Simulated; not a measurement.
## Geometry relaxation, with input and output: Si₂H₇F (part 1 of 2)

The run: geometry relaxation of Si₂H₇F. Method and program: RHF/cc-pVDZ.

The input holds or restrains some coordinates. It belongs to a series of runs on one base structure; here: pulled along the bonds that form and break, towards end B. Figures and captions count atoms from 1; the log counts them from 0 in places.

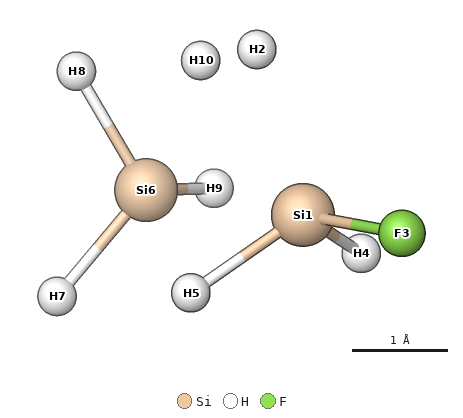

**Figure 1.** The starting structure (ball-and-stick view, seen at a tilt; atoms are numbered from 1 in the order of the input).

**Input**
```yaml
crystal:
  periodic: [false, false, false]
  atoms:
    - { symbol: Si, position_ang: [0.0, 0.0, 0.0] }
    - { symbol: H, position_ang: [0.0, 0.0, 1.81] }
    - { symbol: F, position_ang: [1.4994, 0.0, -0.5295] }
    - { symbol: H, position_ang: [-0.6877, 1.1914, -0.4862] }
    - { symbol: H, position_ang: [-0.6877, -1.1914, -0.4862] }
    - { symbol: Si, position_ang: [-2.3914, 0.0, 0.7946] }
    - { symbol: H, position_ang: [-3.1794, -0.9102, -0.0313] }
    - { symbol: H, position_ang: [-2.4426, -0.4389, 2.1861] }
    - { symbol: H, position_ang: [-2.9397, 1.3491, 0.69] }
    - { symbol: H, position_ang: [-0.9452, 0.0, 1.8966] }
basis:
  gaussian: { orbitals: cc-pVDZ }
hamiltonian:
  xc: hf
relax:
  f_tol: 0.15
  max_steps: 25
  restrain:
    - { distance: [0, 5], at: 2.22, k: 30.0 }
    - { distance: [9, 1], at: 0.66, k: 30.0 }
    - { distance: [0, 1], at: 2.66, k: 30.0 }
    - { distance: [9, 5], at: 2.66, k: 30.0 }
output:
  orbitals: {}
```

Run on 1 thread of Intel Xeon (Granite Rapids), 32 GiB of memory available, shared host.

Run as:
```bash
dft run input.yaml --threads 1 --pin off --max-ram 2048MiB --backend cpu --events-out ev --progress --plain --runs-dir out
```

**Log**
```
The last accepted step is kept in [file] (removed where the run ends without a failure and the disk answers)
Engine: dft, x86_64-unknown-linux-gnu
Functional definition: HF
  exchange = exact_x
  correlation = 0
924 factors; integrals over basis functions are off by at most 5.7e-4 eV
mean field evaluation 1: about -18533.4962 eV, gradient 2.8e1 eV
mean field evaluation 2: about -18533.5560 eV, gradient 2.8e1 eV
mean field evaluation 4: about -18535.7418 eV, gradient 2.7e0 eV
mean field evaluation 8: about -18535.7908 eV, gradient 3.9e-3 eV
mean field -18535.79083721 eV, -681.1777492571 hartree, gradient 2.1e-5 eV, S^2 0.000000; 0 other end points of the search recorded, 0 dependent functions left out
the calculation of the forces begins
reference -18535.79083721 eV, -681.1777492571 hartree; 22, 22 occupied and 63, 63 virtual orbitals, 924 factors
relax step   1: F+E_penalty+E_count = -18535.79083721 eV  Δ(F+E_penalty+E_count) = +0.000e0 eV  max|allowed force component| = 2.731e0 eV/Å  E_restraint = 24.07038651 eV  max|allowed force component, restraints' pulls added| = 2.886e1 eV/Å  Δτ_max = 0.0000 Å  (35 SCF iters, accepted)
  distance Si 0 - Si 5 = 2.5200 Å
  distance H 9 - H 1 = 0.9492 Å
  distance Si 0 - H 1 = 1.8100 Å
  distance H 9 - Si 5 = 1.8182 Å
these checks for a lower state are left out or cut short: starts, cluster_reference, orbital_swaps, neighbouring_geometries, increment
924 factors; integrals over basis functions are off by at most 5.9e-4 eV
mean field evaluation 16: about -18536.2057 eV, gradient 8.6e-3 eV
mean field -18536.20575345 eV, -681.1929971479 hartree, gradient 4.8e-5 eV, S^2 0.000000; 0 other end points of the search recorded, 0 dependent functions left out
[... from here on the field's lines of each further geometry are left out, up to the last ...]
relax step   2: F+E_penalty+E_count = -18536.20575345 eV  Δ(F+E_penalty+E_count) = -4.149e-1 eV  max|allowed force component| = 3.641e0 eV/Å  E_restraint = 10.29213506 eV  max|allowed force component, restraints' pulls added| = 1.770e1 eV/Å  Δτ_max = 0.1948 Å  (41 SCF iters, accepted)
relax step   3: F+E_penalty+E_count = -18536.89062108 eV  Δ(F+E_penalty+E_count) = -6.849e-1 eV  max|allowed force component| = 5.329e0 eV/Å  E_restraint = 2.79387068 eV  max|allowed force component, restraints' pulls added| = 8.142e0 eV/Å  Δτ_max = 0.1947 Å  (33 SCF iters, accepted)
relax step   4: F+E_penalty+E_count = -18538.34418218 eV  Δ(F+E_penalty+E_count) = -1.454e0 eV  max|allowed force component| = 5.184e0 eV/Å  E_restraint = 0.43920667 eV  max|allowed force component, restraints' pulls added| = 5.659e0 eV/Å  Δτ_max = 0.1947 Å  (32 SCF iters, accepted)
relax step   5: F+E_penalty+E_count = -18539.56856393 eV  Δ(F+E_penalty+E_count) = -1.224e0 eV  max|allowed force component| = 2.814e0 eV/Å  E_restraint = 0.08130697 eV  max|allowed force component, restraints' pulls added| = 1.672e0 eV/Å  Δτ_max = 0.1945 Å  (31 SCF iters, accepted)
relax step   6: F+E_penalty+E_count = -18540.21035569 eV  Δ(F+E_penalty+E_count) = -6.418e-1 eV  max|allowed force component| = 2.008e0 eV/Å  E_restraint = 0.11133590 eV  max|allowed force component, restraints' pulls added| = 1.537e0 eV/Å  Δτ_max = 0.1957 Å  (30 SCF iters, accepted)
relax step   7: F+E_penalty+E_count = -18540.59165969 eV  Δ(F+E_penalty+E_count) = -3.813e-1 eV  max|allowed force component| = 2.156e0 eV/Å  E_restraint = 0.11503488 eV  max|allowed force component, restraints' pulls added| = 1.547e0 eV/Å  Δτ_max = 0.1950 Å  (30 SCF iters, accepted)
relax step   8: F+E_penalty+E_count = -18540.85352604 eV  Δ(F+E_penalty+E_count) = -2.619e-1 eV  max|allowed force component| = 1.496e0 eV/Å  E_restraint = 0.08826304 eV  max|allowed force component, restraints' pulls added| = 6.280e-1 eV/Å  Δτ_max = 0.2000 Å  (29 SCF iters, accepted)
relax step   9: F+E_penalty+E_count = -18540.96064467 eV  Δ(F+E_penalty+E_count) = -1.071e-1 eV  max|allowed force component| = 1.319e0 eV/Å  E_restraint = 0.08308942 eV  max|allowed force component, restraints' pulls added| = 3.659e-1 eV/Å  Δτ_max = 0.1994 Å  (30 SCF iters, accepted)
relax step  10: F+E_penalty+E_count = -18541.04518644 eV  Δ(F+E_penalty+E_count) = -8.454e-2 eV  max|allowed force component| = 1.545e0 eV/Å  E_restraint = 0.09272368 eV  max|allowed force component, restraints' pulls added| = 5.248e-1 eV/Å  Δτ_max = 0.1948 Å  (30 SCF iters, accepted)
relax step  11: F+E_penalty+E_count = -18541.09026183 eV  Δ(F+E_penalty+E_count) = -4.508e-2 eV  max|allowed force component| = 1.349e0 eV/Å  E_restraint = 0.08192213 eV  max|allowed force component, restraints' pulls added| = 2.091e-1 eV/Å  Δτ_max = 0.1993 Å  (30 SCF iters, accepted)
the calculation of the forces begins
reference -18541.09721118 eV, -681.3727549039 hartree; 22, 22 occupied and 63, 63 virtual orbitals, 924 factors
relax step  12: F+E_penalty+E_count = -18541.09721118 eV  Δ(F+E_penalty+E_count) = -6.949e-3 eV  max|allowed force component| = 1.340e0 eV/Å  E_restraint = 0.07485736 eV  max|allowed force component, restraints' pulls added| = 6.188e-2 eV/Å  Δτ_max = 0.1264 Å  (29 SCF iters, accepted)
  distance Si 0 - Si 5 = 2.2651 Å
  distance H 9 - H 1 = 0.7108 Å
  distance Si 0 - H 1 = 2.6774 Å
  distance H 9 - Si 5 = 2.6685 Å
924 factors; integrals over basis functions are off by at most 4.5e-4 eV
mean field evaluation 96: about -18541.0932 eV, gradient 3.7e-1 eV
```

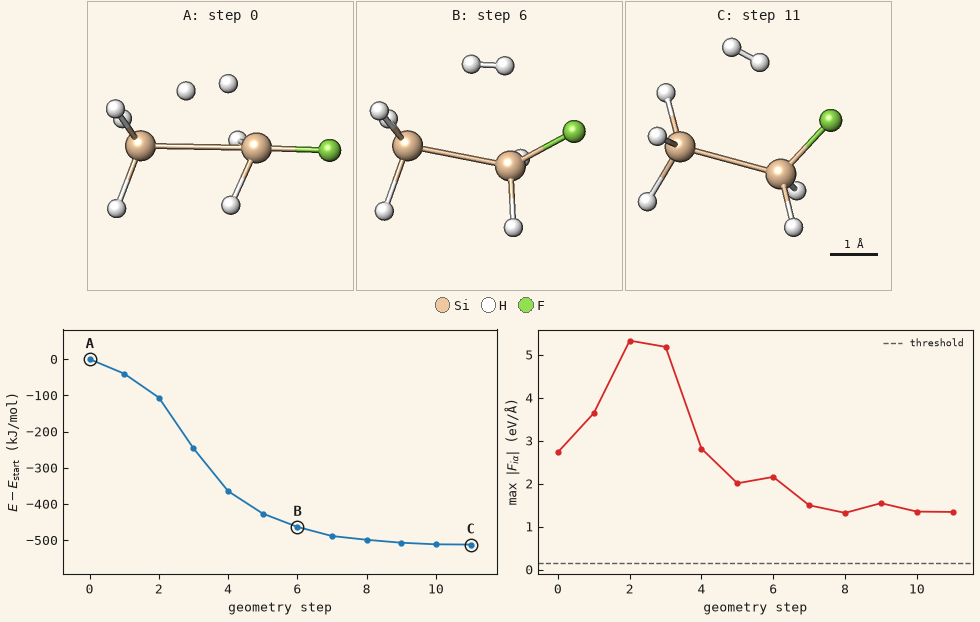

**Figure 2.** Frames of the restrained relaxation (ball-and-stick view, seen at a tilt) above the curves, on which the letters mark them (the first geometry is step 0 here and step 1 in the log).

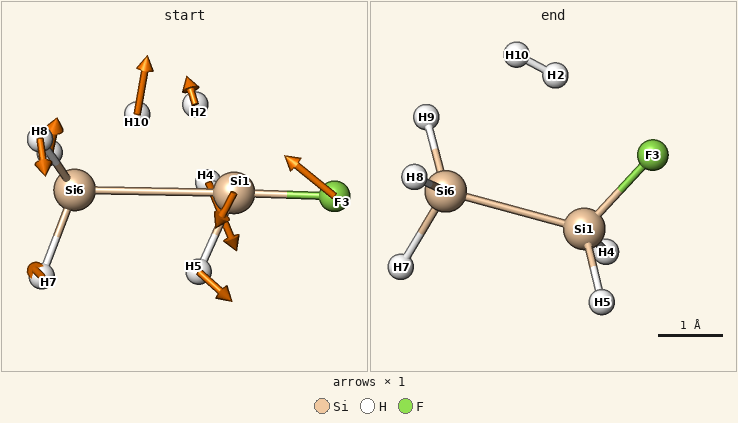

**Figure 3.** Before (left) and after (right) the restrained relaxation, at one scale (ball-and-stick view, seen at a tilt). The orange arrows give the displacements, at true length. The largest move after the best rigid fit is that of H4, 1.21 Å. By element the largest moves are H 1.21 Å, F 1.04 Å, Si 0.68 Å. Among the contacts that change: Si1–Si6 2.520 → 2.265 Å, H2–H10 0.949 → 0.711 Å, Si1–F3 1.590 → 1.645 Å, Si6–H7 1.460 → 1.495 Å. New bonds form: H2–H10 (0.95 → 0.71 Å). Among the angles that change: F3–Si1–Si6 178.9° → 116.0°, H5–Si1–Si6 70.0° → 110.9°, H4–Si1–Si6 70.0° → 109.1°. After 11 geometry steps the energy has fallen by 512.0 kJ/mol. The largest force component goes from 2.7 to 1.3 eV/Å. (Atoms are counted from 1 in the order of the input.)

```
mean field -18541.09721118 eV, -681.3727549039 hartree, gradient 4.0e-5 eV, S^2 0.000000; 1 other end points of the search recorded, 0 dependent functions left out
the calculation of the forces begins
reference -18541.09721118 eV, -681.3727549039 hartree; 22, 22 occupied and 63, 63 virtual orbitals, 924 factors
Total energy: -18541.09721118 eV, -681.3727549039 hartree
Atom 0 at    -0.481937    -0.131239    -0.475323 Å, force     1.045816    -0.081565    -1.301711 eV/Å
Atom 1 at    -0.042484     0.304770     2.129548 Å, force     1.067205     0.066374    -0.656930 eV/Å
Atom 2 at     0.927880     0.235726     0.288695 Å, force     0.029140    -0.005845     0.045851 eV/Å
Atom 3 at    -0.593728     0.853518    -1.581083 Å, force    -0.016439    -0.020181    -0.015027 eV/Å
Atom 4 at    -0.296584    -1.488812    -1.042882 Å, force    -0.012389    -0.021954     0.003323 eV/Å
Atom 5 at    -2.354600    -0.033616     0.795259 Å, force    -1.318586     0.029257     0.576126 eV/Å
Atom 6 at    -3.456422    -0.276242    -0.185861 Å, force    -0.008413     0.003682     0.009120 eV/Å
Atom 7 at    -2.422730    -1.087956     1.836653 Å, force     0.002827    -0.008178     0.000436 eV/Å
Atom 8 at    -2.558274     1.306894     1.401913 Å, force     0.009161    -0.016030    -0.001590 eV/Å
Atom 9 at    -0.495421     0.316956     2.677182 Å, force    -0.798321     0.054441     1.340401 eV/Å
Dipole moment:    -0.291599    -0.067959    -0.058612 e Å
```

**Trajectory as extended XYZ (Å, eV, eV/Å), 12 frames, from step=1 to step=12**
```
10
Properties=species:S:1:pos:R:3:forces:R:3 step=1 energy=-18535.79084
Si    0.0000    0.0000    0.0000   -1.8591   0.1256   1.8176
H     0.0000    0.0000    1.8100    2.1012   0.0561  -1.0084
F     1.4994    0.0000   -0.5295    1.8017  -0.0086  -0.3850
H    -0.6877    1.1914   -0.4862    0.9610   0.7236   0.1811
H    -0.6877   -1.1914   -0.4862    0.9139  -0.8001   0.3602
Si   -2.3914    0.0000    0.7946   -1.8828   0.3332   0.4822
H    -3.1794   -0.9102   -0.0313   -0.2829  -0.4488  -0.1976
H    -2.4426   -0.4389    2.1861   -1.3487  -0.4021   1.2715
H    -2.9397    1.3491    0.6900   -0.5386   0.5389   0.2098
H    -0.9452    0.0000    1.8966    0.1342  -0.1179  -2.7314
10
Properties=species:S:1:pos:R:3:forces:R:3 step=2 energy=-18536.20575
Si   -0.0787    0.0011   -0.1221   -3.6415  -0.0665  -0.6166
H     0.0076    0.0007    1.9929    1.0798   0.0954   0.8870
F     1.4927   -0.0001   -0.5273    0.4650   0.0144   1.4818
H    -0.6858    1.2159   -0.4940    1.1843   1.8763  -1.3598
H    -0.6862   -1.2164   -0.4914    1.2151  -1.8819  -1.2588
Si   -2.4495    0.0028    0.6923    1.1184   0.2754   2.5299
H    -3.1958   -0.9273   -0.0472   -1.3636  -1.0933  -1.1373
H    -2.4596   -0.4361    2.1738   -0.5167   0.0701  -0.3854
H    -2.9508    1.3609    0.6891   -0.8105   0.8188  -0.1286
H    -0.7682   -0.0015    1.9780    1.2698  -0.1087  -0.0123
10
Properties=species:S:1:pos:R:3:forces:R:3 step=3 energy=-18536.89062
Si   -0.2058   -0.0004   -0.2604    0.0083  -0.0242   0.3915
H     0.0327    0.0022    2.1455    5.3293   0.1213   0.9024
F     1.4596    0.0003   -0.4784   -1.3750   0.0055   1.4650
H    -0.6719    1.2577   -0.5316    0.5692   2.7142  -2.2638
H    -0.6713   -1.2587   -0.5287    0.5746  -2.7660  -2.1815
Si   -2.4544    0.0057    0.6188    1.2454   0.3482   4.5167
H    -3.2198   -0.9433   -0.0677   -1.2764  -1.0960  -1.3395
H    -2.4582   -0.4314    2.1553   -0.4839   0.1914  -1.3002
H    -2.9626    1.3715    0.6841   -0.6071   0.5701  -0.3723
H    -0.6225   -0.0036    2.1073   -3.9844  -0.0645   0.1818
```

The run behind this (10 atoms in its input) took 12 s of wall time on one thread of Intel Xeon 6975P-C (Granite Rapids). The machine was shared with other jobs. The program was a development build.
